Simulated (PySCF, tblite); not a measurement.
# CH4O3S: deprotonation, NMR shifts, electronic excitations, part 3 of 4

tblite 0.8.0 and PySCF 2.14.0. Atoms count from 0.

### Step 18. Relaxing the molecule at PBE0-D3(BJ)/ma-def2-SVP

This step treats CH3O3S−, `C=[S@@](=O)([O-])O`.

Job settings and geometry (Å):

```
{"job": {"xc": "PBE0", "basis": "ma-def2-SVP", "d3": "d3bj", "grid": 1, "kind": "geom"}, "charge": -1, "multiplicity": 1}
C     -0.888746    -0.445992    -0.015393
S      0.417509     0.659341    -0.147595
O      0.749138     1.270127     1.137264
O      0.517620     1.544611    -1.303476
O      1.691118    -0.419864    -0.423022
H     -1.587557     0.069364     0.644902
H     -1.320414    -0.477298    -1.017944
H      1.495798    -1.081709     0.239017
```

The program printed:

```text
step   0  E = -663.00014186  max force = 0.028587
step   1  E = -663.00374887  max force = 0.005171
step   2  E = -663.00446025  max force = 0.004688
step   3  E = -663.00480167  max force = 0.001634
step   4  E = -663.00485620  max force = 0.000801
step   5  E = -663.00487235  max force = 0.000198
step   6  E = -663.00487754  max force = 0.000164
optimisation converged
```

It took 19 s on 1 thread of Arm Neoverse V2, shared host.

Along the way:

| step | energy from step 0 (eV) | largest force component (eV/Å) |
| --- | --- | --- |
| 0 | 0.0000 | 1.4700 |
| 1 | -0.0982 | 0.2659 |
| 2 | -0.1175 | 0.2411 |
| 3 | -0.1268 | 0.0840 |
| 4 | -0.1283 | 0.0412 |
| 5 | -0.1287 | 0.0102 |
| 6 | -0.1289 | 0.0084 |

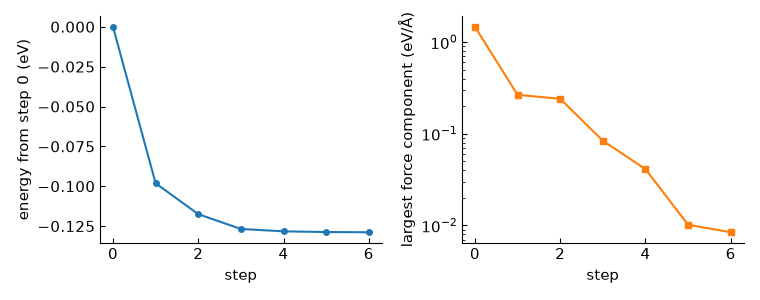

Energy and force, step by step.

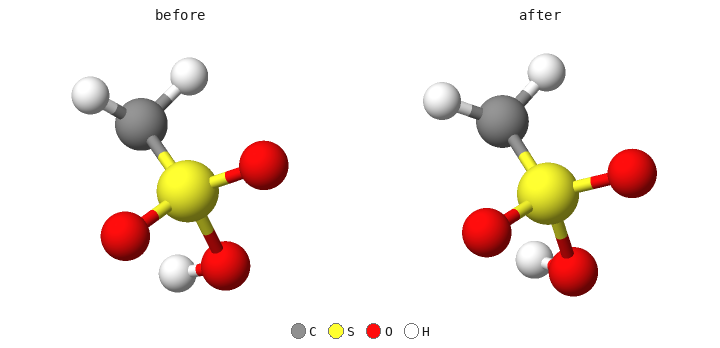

Before and after, at one scale.

Distances of close pairs at the start and the end, largest changes first:

| bond | before (Å) | after (Å) | change (Å) |
| --- | --- | --- | --- |
| C0–S1 | 1.716 | 1.673 | -0.044 |
| S1–O3 | 1.459 | 1.477 | +0.018 |
| S1–O2 | 1.461 | 1.477 | +0.017 |
| O4–H7 | 0.956 | 0.967 | +0.011 |
| S1–O4 | 1.692 | 1.695 | +0.003 |
| C0–H6 | 1.092 | 1.094 | +0.002 |
| C0–H5 | 1.091 | 1.093 | +0.002 |

The end geometry stands in the next job.

| at the end point | value |
| --- | --- |
| point group (found at 0.08 Å tolerance) | C1 |
| rotational constants (GHz, main isotopes) | 4.841, 4.612, 4.521 |

### Step 19. Harmonic vibrations (CH3O3S−, C=[S@@](=O)([O-])O): PBE0-D3(BJ)/ma-def2-SVP

Job settings and geometry (Å):

```
{"job": {"xc": "PBE0", "basis": "ma-def2-SVP", "d3": "d3bj", "grid": 2, "kind": "hessian"}, "charge": -1, "multiplicity": 1}
C     -0.902775    -0.270748    -0.051466
S      0.471501     0.676111    -0.163829
O      0.725364     1.418515     1.087994
O      0.693017     1.405515    -1.429011
O      1.719619    -0.468293    -0.241510
H     -1.540082     0.058196     0.772692
H     -1.378739    -0.430590    -1.023434
H      1.282343    -1.236566     0.151599
```

The program printed:

```text
coarse grid: 7832 points
cycle   1  E = -662.6507883055  dE =  1.200e+00  |g| = 1.158e+00  |ddm| = 3.356e+00
cycle   2  E = -662.2224542809  dE =  4.283e-01  |g| = 1.905e+00  |ddm| = 3.268e+00
cycle   3  E = -662.9023811237  dE = -6.799e-01  |g| = 2.390e-01  |ddm| = 2.272e+00
cycle   4  E = -662.9152923878  dE = -1.291e-02  |g| = 6.372e-02  |ddm| = 3.057e-01
cycle   5  E = -662.9160693325  dE = -7.769e-04  |g| = 2.310e-02  |ddm| = 7.473e-02
cycle   6  E = -662.9161858800  dE = -1.165e-04  |g| = 5.222e-03  |ddm| = 2.964e-02
cycle   7  E = -662.9161911656  dE = -5.286e-06  |g| = 1.776e-03  |ddm| = 7.626e-03
final grid: 72696 points
cycle   8  E = -663.0047804633  dE = -9.113e-06  |g| = 1.122e-02  |ddm| = 3.986e-02
cycle   9  E = -663.0047337381  dE =  4.673e-05  |g| = 1.815e-02  |ddm| = 3.090e-02
cycle  10  E = -663.0048082714  dE = -7.453e-05  |g| = 1.527e-03  |ddm| = 2.023e-02
cycle  11  E = -663.0048087570  dE = -4.855e-07  |g| = 3.033e-04  |ddm| = 2.019e-03
cycle  12  E = -663.0048087727  dE = -1.579e-08  |g| = 1.571e-04  |ddm| = 4.841e-04
cycle  13  E = -663.0048087775  dE = -4.797e-09  |g| = 3.593e-05  |ddm| = 1.993e-04
cycle  14  E = -663.0048087778  dE = -2.503e-10  |g| = 1.450e-05  |ddm| = 5.581e-05
cycle  15  E = -663.0048087778  dE = -4.525e-11  |g| = 4.947e-06  |ddm| = 2.044e-05
converged SCF energy = -663.0048087778

mode    cm-1
  1     137.1
  2     236.1
  3     369.1
  4     442.4
  5     454.7
  6     491.6
  7     503.2
  8     530.7
  9     698.6
 10     884.0
 11     970.5
 12    1089.6
 13    1168.2
 14    1261.8
 15    1361.0
 16    3156.5
 17    3276.2
 18    3822.4
ZPE 124.733  H(298)-E 142.464  G(298)-E 48.767 kJ/mol  S 314.26 J/(mol K)
```

It took 88 s on 1 thread of Arm Neoverse V2, shared host; peak memory 1.6 GiB.

Zero-point energy 124.73 kJ/mol (xTB gave 117.00).

### Step 20. Single point (CH3O3S−, C=[S@@](=O)([O-])O): wB97X-D3(BJ)/ma-def2-TZVP

Geometry: PBE0-D3(BJ)/ma-def2-SVP.

The job, as its differences from that of step 19:

```diff
@@ -1,2 +1,2 @@
-{"job": {"xc": "PBE0", "basis": "ma-def2-SVP", "d3": "d3bj", "grid": 2, "kind": "hessian"}, "charge": -1, "multiplicity": 1}
+{"job": {"kind": "sp", "xc": "wB97X", "basis": "ma-def2-TZVP", "d3": "d3bj", "grid": 2}, "charge": -1, "multiplicity": 1}
 C     -0.902775    -0.270748    -0.051466
```

The program printed:

```text
coarse grid: 7832 points
cycle   1  E = -663.6850878620  dE =  1.218e+00  |g| = 1.226e+00  |ddm| = 2.368e+00
cycle   2  E = -663.5867140136  dE =  9.837e-02  |g| = 1.526e+00  |ddm| = 1.550e+00
cycle   3  E = -663.9604974087  dE = -3.738e-01  |g| = 1.132e-01  |ddm| = 8.445e-01
cycle   4  E = -663.9629394613  dE = -2.442e-03  |g| = 4.708e-02  |ddm| = 1.043e-01
cycle   5  E = -663.9634263266  dE = -4.869e-04  |g| = 1.586e-02  |ddm| = 4.523e-02
cycle   6  E = -663.9634914504  dE = -6.512e-05  |g| = 5.911e-03  |ddm| = 1.991e-02
cycle   7  E = -663.9635063037  dE = -1.485e-05  |g| = 1.686e-03  |ddm| = 1.076e-02
cycle   8  E = -663.9635089888  dE = -2.685e-06  |g| = 8.019e-04  |ddm| = 6.099e-03
final grid: 72696 points
cycle   9  E = -663.9732004381  dE = -3.343e-05  |g| = 5.246e-03  |ddm| = 3.497e-02
cycle  10  E = -663.9731998325  dE =  6.056e-07  |g| = 5.531e-03  |ddm| = 6.046e-03
cycle  11  E = -663.9732048479  dE = -5.015e-06  |g| = 5.849e-04  |ddm| = 3.098e-03
cycle  12  E = -663.9732049211  dE = -7.320e-08  |g| = 2.386e-04  |ddm| = 6.942e-04
cycle  13  E = -663.9732049387  dE = -1.757e-08  |g| = 8.274e-05  |ddm| = 3.492e-04
cycle  14  E = -663.9732049416  dE = -2.930e-09  |g| = 3.885e-05  |ddm| = 1.928e-04
converged SCF energy = -663.9732049416
```

It took 6.6 s on 1 thread of Arm Neoverse V2, shared host; peak memory 0.65 GiB.

### Step 21. Single point (CH₃O₃S−, C=[S@@](=O)([O-])O): wB97X-D3(BJ)/ma-def2-TZVP in diethylether

Geometry: PBE0-D3(BJ)/ma-def2-SVP.

The job, as its differences from that of step 20:

```diff
@@ -1,2 +1,2 @@
-{"job": {"kind": "sp", "xc": "wB97X", "basis": "ma-def2-TZVP", "d3": "d3bj", "grid": 2}, "charge": -1, "multiplicity": 1}
+{"job": {"kind": "sp", "xc": "wB97X", "basis": "ma-def2-TZVP", "d3": "d3bj", "grid": 2, "solvent": "diethylether"}, "charge": -1, "multiplicity": 1}
 C     -0.902775    -0.270748    -0.051466
```

The program printed:

```text
final grid: 72696 points
cycle   1  E = -664.0452281045  dE = -9.455e-04  |g| = 1.968e-02  |ddm| = 2.086e-01
cycle   2  E = -664.0453152973  dE = -8.719e-05  |g| = 1.529e-02  |ddm| = 5.403e-02
cycle   3  E = -664.0453569948  dE = -4.170e-05  |g| = 4.056e-03  |ddm| = 1.251e-02
cycle   4  E = -664.0453627553  dE = -5.761e-06  |g| = 1.896e-03  |ddm| = 8.533e-03
cycle   5  E = -664.0453642749  dE = -1.520e-06  |g| = 3.794e-04  |ddm| = 4.855e-03
cycle   6  E = -664.0453643900  dE = -1.151e-07  |g| = 1.937e-04  |ddm| = 1.496e-03
cycle   7  E = -664.0453644155  dE = -2.555e-08  |g| = 1.010e-04  |ddm| = 8.592e-04
cycle   8  E = -664.0453644220  dE = -6.483e-09  |g| = 2.453e-05  |ddm| = 5.706e-04
converged SCF energy = -664.0453644220
```

It took 6.2 s on 1 thread of Arm Neoverse V2, shared host; peak memory 0.75 GiB.

### Step 22. Single point (CH₃O₃S−, C=[S@@](=O)([O-])O): wB97X-D3(BJ)/ma-def2-TZVP in toluene

Geometry: PBE0-D3(BJ)/ma-def2-SVP.

The job, as its differences from that of step 21:

```diff
@@ -1,2 +1,2 @@
-{"job": {"kind": "sp", "xc": "wB97X", "basis": "ma-def2-TZVP", "d3": "d3bj", "grid": 2, "solvent": "diethylether"}, "charge": -1, "multiplicity": 1}
+{"job": {"kind": "sp", "xc": "wB97X", "basis": "ma-def2-TZVP", "d3": "d3bj", "grid": 2, "solvent": "toluene"}, "charge": -1, "multiplicity": 1}
 C     -0.902775    -0.270748    -0.051466
```

The program printed:

```text
final grid: 72696 points
cycle   1  E = -664.0271738543  dE = -4.911e-04  |g| = 1.454e-02  |ddm| = 1.558e-01
cycle   2  E = -664.0272170314  dE = -4.318e-05  |g| = 1.155e-02  |ddm| = 3.921e-02
cycle   3  E = -664.0272404993  dE = -2.347e-05  |g| = 2.849e-03  |ddm| = 9.323e-03
cycle   4  E = -664.0272432018  dE = -2.702e-06  |g| = 1.333e-03  |ddm| = 5.961e-03
cycle   5  E = -664.0272439542  dE = -7.524e-07  |g| = 2.707e-04  |ddm| = 3.501e-03
cycle   6  E = -664.0272440114  dE = -5.724e-08  |g| = 1.311e-04  |ddm| = 8.934e-04
cycle   7  E = -664.0272440233  dE = -1.190e-08  |g| = 7.081e-05  |ddm| = 4.767e-04
cycle   8  E = -664.0272440264  dE = -3.114e-09  |g| = 1.800e-05  |ddm| = 3.150e-04
converged SCF energy = -664.0272440264
```

Run time: 6.4 s. Hardware: 1 thread of Arm Neoverse V2, shared host; peak memory 0.74 GiB.

### Step 23. Deprotonation: wB97X-D3(BJ)/ma-def2-TZVP

This step combines the energies above: geometries from PBE0-D3(BJ)/ma-def2-SVP, zero-point and thermal terms from PBE0-D3(BJ)/ma-def2-SVP.

Job settings and geometry (Å):

```
{"job": {"kind": "ac", "geom": {"xc": "PBE0", "basis": "ma-def2-SVP", "d3": "d3bj", "grid": 1}, "hess": 1, "level": {"xc": "wB97X", "basis": "ma-def2-TZVP", "d3": "d3bj", "solvents": ["diethylether", "toluene"]}}, "charge": 0, "multiplicity": 1}
C     -1.092669    -0.303250     0.022654
S      0.450175     0.563124    -0.040392
O      0.857024     0.959852     1.300844
O      0.406250     1.526585    -1.120028
O      1.437670    -0.656147    -0.488983
H     -1.028872    -1.087428     0.786214
H     -1.854589     0.441097     0.288578
H     -1.294597    -0.722966    -0.970376
H      2.147088    -0.708539     0.170584
```

Output (the driver's rows laid out field by field):

```text
deprotonation site by site, wB97X-D3(BJ)/ma-def2-TZVP // PBE0-D3(BJ)/ma-def2-SVP

row 1
  formula                 CH3O3S
  charge                  -1
  multiplicity            1
  smiles                  CS(=O)(=O)[O-]
  kept                    yes
  pieces                  1
  point_group             C3v
  atom                    4
  element                 O
  electronic              1366.24
  enthalpy                1340.0
  free_energy             1314.76
  solution                diethylether 1142.38, toluene 1184.44
  share_gas               1.0
  share_solution          diethylether 1.0, toluene 1.0

row 2
  formula                 CH3O3S
  charge                  -1
  multiplicity            1
  smiles                  C=[S@@](=O)([O-])O
  kept                    yes
  pieces                  1
  point_group             C1
  atom                    0
  element                 C
  electronic              1561.4
  enthalpy                1529.93
  free_energy             1498.54
  solution                diethylether 1341.78, toluene 1379.35
  share_gas               6.355e-33
  share_solution          diethylether 1.166e-35, toluene 7.133e-35
```

Wall time 6.6 min (1 thread of Arm Neoverse V2, shared host); peak memory 0.74 GiB.

Energy needed to remove a proton (kJ/mol, gas phase, 298 K for the thermal columns):

| site | product | electronic | enthalpy | free energy |
| --- | --- | --- | --- | --- |
| O4 | CS(=O)(=O)[O-] | 1366.2 | 1340.0 | 1314.8 |
| C0 | C=[S@@](=O)([O-])O | 1561.4 | 1529.9 | 1498.5 |

Free energies in a continuum (kJ/mol, same sign; the bare proton is left unsolvated, so these are no solution acidities or basicities): diethylether: O4 1142.4, C0 1341.8; toluene: O4 1184.4, C0 1379.3.

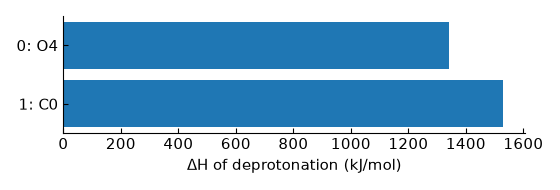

Energy needed to remove a proton, as enthalpies.

### Step 24. NMR shifts: GIAO PBE0/pcSseg-1

Job settings and geometry (Å):

```
{"job": {"kind": "nmr", "xc": "PBE0", "basis": "pcSseg-1", "pop": false}, "charge": 0, "multiplicity": 1}
C     -1.092669    -0.303250     0.022654
S      0.450175     0.563124    -0.040392
O      0.857024     0.959852     1.300844
O      0.406250     1.526585    -1.120028
O      1.437670    -0.656147    -0.488983
H     -1.028872    -1.087428     0.786214
H     -1.854589     0.441097     0.288578
H     -1.294597    -0.722966    -0.970376
H      2.147088    -0.708539     0.170584
```

Method: GIAO PBE0/pcSseg-1 NMR shielding, non-relativistic, gas phase.

The program printed:

```text
coarse grid: 8448 points
cycle   1  E = -663.5288274377  dE =  1.353e+00  |g| = 1.210e+00  |ddm| = 2.921e+00
cycle   2  E = -662.9969920409  dE =  5.318e-01  |g| = 2.108e+00  |ddm| = 2.331e+00
cycle   3  E = -663.7786235107  dE = -7.816e-01  |g| = 2.392e-01  |ddm| = 1.626e+00
cycle   4  E = -663.7883795299  dE = -9.756e-03  |g| = 9.106e-02  |ddm| = 2.090e-01
cycle   5  E = -663.7896684464  dE = -1.289e-03  |g| = 2.621e-02  |ddm| = 6.437e-02
cycle   6  E = -663.7898135835  dE = -1.451e-04  |g| = 6.001e-03  |ddm| = 2.143e-02
cycle   7  E = -663.7898190699  dE = -5.486e-06  |g| = 2.953e-03  |ddm| = 5.689e-03
final grid: 78072 points
cycle   8  E = -663.8517838772  dE = -1.259e-05  |g| = 1.104e-02  |ddm| = 1.842e-02
cycle   9  E = -663.8517478541  dE =  3.602e-05  |g| = 1.770e-02  |ddm| = 1.955e-02
cycle  10  E = -663.8518052033  dE = -5.735e-05  |g| = 2.484e-03  |ddm| = 1.279e-02
cycle  11  E = -663.8518063123  dE = -1.109e-06  |g| = 4.150e-04  |ddm| = 1.906e-03
cycle  12  E = -663.8518063417  dE = -2.932e-08  |g| = 1.539e-04  |ddm| = 3.801e-04
cycle  13  E = -663.8518063457  dE = -4.035e-09  |g| = 5.044e-05  |ddm| = 1.296e-04
cycle  14  E = -663.8518063461  dE = -4.165e-10  |g| = 1.613e-05  |ddm| = 4.124e-05
converged SCF energy = -663.8518063461

GIAO shielding tensors (ppm)
atom      isotropic    diamagn.    paramagn.     s11        s22        s33       span
  0 C      140.568     255.935    -115.367    114.068    122.805    184.830     70.762
  1 S      169.200    1050.732    -881.532     12.711    134.810    360.078    347.366
  2 O       78.199     400.067    -321.869     28.957     81.104    124.535     95.578
  3 O       69.512     398.446    -328.934     30.011     68.801    109.725     79.714
  4 O      114.499     395.424    -280.924     18.483     44.425    280.590    262.107
  5 H       28.574      30.118      -1.544     25.397     26.707     33.618      8.221
  6 H       28.431      29.080      -0.649     25.692     26.468     33.131      7.438
  7 H       28.287      29.622      -1.335     25.310     26.466     33.086      7.777
  8 H       26.744      30.923      -4.180     22.300     22.677     35.254     12.954
```

Wall time 4.8 s (1 thread of Arm Neoverse V2, shared host); peak memory 0.54 GiB.

No reference compound was run at this level, so shieldings alone are listed. Atoms listed in one row are averaged.

| atoms | environment | σ (ppm) |
| --- | --- | --- |
| C0 | methyl carbon bonded to S | 140.6 |
| H8 | hydrogen on an oxygen bonded to S | 26.74 |
| H5, H6, H7 | hydrogen on a methyl carbon bonded to S | 28.43 |
| S1 | sulfonyl sulfur | 169 |
| O2, O3 | S=O oxygen | 73.9 |
| O4 | oxygen bonded to S, H | 114.5 |

### Step 25. Electronic excitations: TDDFT PBE0/def2-SVPD

The job, as its differences from that of step 24:

```diff
@@ -1,2 +1,2 @@
-{"job": {"kind": "nmr", "xc": "PBE0", "basis": "pcSseg-1", "pop": false}, "charge": 0, "multiplicity": 1}
+{"job": {"kind": "uv", "xc": "PBE0", "basis": "def2-SVPD", "nstates": 6, "ntriplets": 0}, "charge": 0, "multiplicity": 1}
 C     -1.092669    -0.303250     0.022654
```

Level: TDDFT PBE0/def2-SVPD, vertical, gas phase, core orbitals frozen in the response.

The program printed:

```text
coarse grid: 8448 points
cycle   1  E = -663.2646807463  dE =  1.309e+00  |g| = 1.137e+00  |ddm| = 3.688e+00
cycle   2  E = -662.7301112883  dE =  5.346e-01  |g| = 2.037e+00  |ddm| = 2.809e+00
cycle   3  E = -663.5006362765  dE = -7.705e-01  |g| = 2.284e-01  |ddm| = 1.897e+00
cycle   4  E = -663.5098781311  dE = -9.242e-03  |g| = 8.823e-02  |ddm| = 2.715e-01
cycle   5  E = -663.5111953286  dE = -1.317e-03  |g| = 2.515e-02  |ddm| = 8.329e-02
cycle   6  E = -663.5113401958  dE = -1.449e-04  |g| = 4.493e-03  |ddm| = 2.841e-02
cycle   7  E = -663.5113431163  dE = -2.920e-06  |g| = 2.591e-03  |ddm| = 5.734e-03
final grid: 78072 points
cycle   8  E = -663.5990291075  dE = -1.660e-05  |g| = 9.826e-03  |ddm| = 4.467e-02
cycle   9  E = -663.5989977705  dE =  3.134e-05  |g| = 1.595e-02  |ddm| = 2.294e-02
cycle  10  E = -663.5990481391  dE = -5.037e-05  |g| = 2.354e-03  |ddm| = 1.426e-02
cycle  11  E = -663.5990492380  dE = -1.099e-06  |g| = 3.766e-04  |ddm| = 2.364e-03
cycle  12  E = -663.5990492621  dE = -2.418e-08  |g| = 1.587e-04  |ddm| = 4.692e-04
cycle  13  E = -663.5990492669  dE = -4.718e-09  |g| = 4.122e-05  |ddm| = 1.651e-04
cycle  14  E = -663.5990492671  dE = -2.716e-10  |g| = 1.811e-05  |ddm| = 4.846e-05
converged SCF energy = -663.5990492671

Static polarisability (au): isotropic 44.699, principal 42.455 44.542 47.100

Singlet excitations
state   eV       nm        f      main configurations
  1   7.7371    160.2   0.00454   H->L 0.95
  2   8.2528    150.2   0.02044   H-2->L 0.61, H-1->L 0.15, H->L+1 0.10
  3   8.2912    149.5   0.04877   H-1->L 0.81, H-2->L 0.10
  4   8.4140    147.4   0.01307   H->L+1 0.43, H-2->L 0.24, H->L+2 0.15
  5   8.7591    141.5   0.00141   H-1->L+1 0.40, H-1->L+2 0.26, H-3->L 0.23
  6   8.8778    139.7   0.02021   H-2->L+1 0.36, H-2->L+2 0.23, H-3->L 0.12
```

It took 8.7 s on 1 thread of Arm Neoverse V2, shared host; peak memory 0.65 GiB.

The orbitals next to the gap, with their largest atomic shares:

| orbital | eV | atoms |
| --- | --- | --- |
| HOMO−3 | -10.29 | O2 32 %, O4 25 %, O3 24 % |
| HOMO−2 | -9.65 | O2 44 %, O3 34 %, S1 8 % |
| HOMO−1 | -9.59 | O3 38 %, O2 25 %, C0 14 % |
| HOMO | -9.14 | O3 41 %, O2 41 %, O4 10 % |
| LUMO | -0.13 | S1 34 %, O4 20 %, H8 13 % |
| LUMO+1 | 0.69 | S1 34 %, O4 13 %, C0 11 % |
| LUMO+2 | 1.09 | S1 37 %, H6 16 %, O4 15 % |

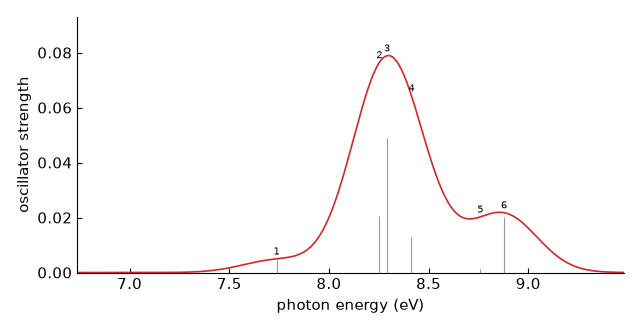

Absorption spectrum from the 6 singlet states computed; above the last one it falls off for lack of states. Lines are broadened to a width of 0.40 eV (Gaussian).

Further results of this job:

| property | computed |
| --- | --- |
| dipole moment (D) | 3.65 |
| polarisability (Å³) | 6.62 |
| HOMO–LUMO gap (eV) | 9.01 |
| −ε(HOMO) (eV) | 9.14 |

### Step 26. NMR shifts (CH3O3S−, CS(=O)(=O)[O-]): GIAO PBE0/pcSseg-1

Job settings and geometry (Å):

```
{"job": {"kind": "nmr", "xc": "PBE0", "basis": "pcSseg-1", "pop": false}, "charge": -1, "multiplicity": 1}
C     -1.084065    -0.306605     0.009387
S      0.540289     0.482692    -0.077327
O      0.780627     0.991545     1.299094
O      0.381187     1.551764    -1.098364
O      1.463056    -0.608586    -0.487094
H     -1.041891    -1.108771     0.758498
H     -1.823936     0.451165     0.300485
H     -1.325521    -0.718206    -0.979889
```

With the program's defaults for keys left out, this is: GIAO PBE0/pcSseg-1 NMR shielding, non-relativistic, gas phase.

The program printed:

```text
coarse grid: 7832 points
cycle   1  E = -662.9588143222  dE =  1.220e+00  |g| = 1.306e+00  |ddm| = 2.866e+00
cycle   2  E = -662.4680669553  dE =  4.907e-01  |g| = 2.119e+00  |ddm| = 2.691e+00
cycle   3  E = -663.2561608896  dE = -7.881e-01  |g| = 1.676e-01  |ddm| = 1.806e+00
cycle   4  E = -663.2624726245  dE = -6.312e-03  |g| = 4.858e-02  |ddm| = 1.806e-01
cycle   5  E = -663.2630147431  dE = -5.421e-04  |g| = 1.235e-02  |ddm| = 4.197e-02
cycle   6  E = -663.2630497896  dE = -3.505e-05  |g| = 2.007e-03  |ddm| = 1.312e-02
cycle   7  E = -663.2630505339  dE = -7.443e-07  |g| = 2.513e-04  |ddm| = 1.760e-03
final grid: 72696 points
cycle   8  E = -663.3259093245  dE = -1.154e-05  |g| = 9.937e-03  |ddm| = 1.694e-02
cycle   9  E = -663.3258893307  dE =  1.999e-05  |g| = 1.414e-02  |ddm| = 1.787e-02
cycle  10  E = -663.3259273424  dE = -3.801e-05  |g| = 1.564e-03  |ddm| = 1.102e-02
cycle  11  E = -663.3259277909  dE = -4.485e-07  |g| = 1.764e-04  |ddm| = 1.288e-03
cycle  12  E = -663.3259277977  dE = -6.770e-09  |g| = 7.326e-05  |ddm| = 2.011e-04
cycle  13  E = -663.3259277987  dE = -9.602e-10  |g| = 2.730e-05  |ddm| = 6.597e-05
converged SCF energy = -663.3259277987

GIAO shielding tensors (ppm)
atom      isotropic    diamagn.    paramagn.     s11        s22        s33       span
  0 C      139.562     255.729    -116.166    117.944    118.010    182.733     64.788
  1 S      172.016    1049.231    -877.216     13.317    251.276    251.454    238.136
  2 O       90.425     402.906    -312.482     60.564     64.750    145.960     85.396
  3 O       90.546     402.370    -311.825     60.821     64.888    145.928     85.108
  4 O       90.630     403.496    -312.866     61.034     64.980    145.874     84.841
  5 H       29.534      31.813      -2.279     27.094     27.916     33.591      6.497
  6 H       29.535      31.298      -1.763     27.096     27.917     33.592      6.496
  7 H       29.535      31.572      -2.037     27.093     27.913     33.598      6.505
```

It took 4 s on 1 thread of Arm Neoverse V2, shared host.

No reference compound was run at this level, so shieldings alone are listed. Atoms listed in one row are averaged.

| atoms | environment | σ (ppm) |
| --- | --- | --- |
| C0 | methyl carbon bonded to S | 139.6 |
| H5, H6, H7 | hydrogen on a methyl carbon bonded to S | 29.53 |
| S1 | sulfonyl sulfur | 172 |
| O2, O3, O4 | oxygen of an anionic S–O group | 90.5 |

(Part 3 of 4 ends here.)
